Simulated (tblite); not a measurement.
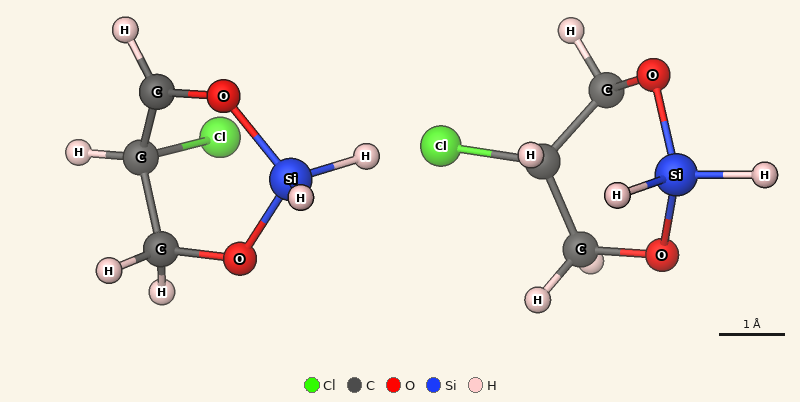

Two geometries of C₃H₆ClO₂Si (multiplicity 2), drawn at one scale. One is the start of a relaxation, the other its converged end. Style: ball-and-stick. Shown from a free direction.

All numbers below come from GFN2-xTB geometry optimisation, gas phase (tblite). 

Which geometry has the lower energy?

The left one is the relaxed one. The energy falls by 137.1 kJ/mol in 158 geometry steps. The largest move after the best rigid fit is that of the Cl atom, 3.00 Å. By element the largest moves are Cl 3.00 Å, H 2.13 Å, C 1.21 Å, O 0.83 Å, Si 0.24 Å. Near-neighbour distances that change, for instance: C–Si 2.566 → 2.964 Å, C–Cl 1.765 → 1.974 Å, O–Si 1.732 → 1.624 Å, C–C 1.522 → 1.421 Å. Bond angles that change, for instance: C–O–Si 106.3° → 121.9°, C–C–O 106.4° → 121.8°, C–C–H 109.7° → 122.1°. The run took 0.89 s on 1 thread of Arm Neoverse V2, on a shared host.
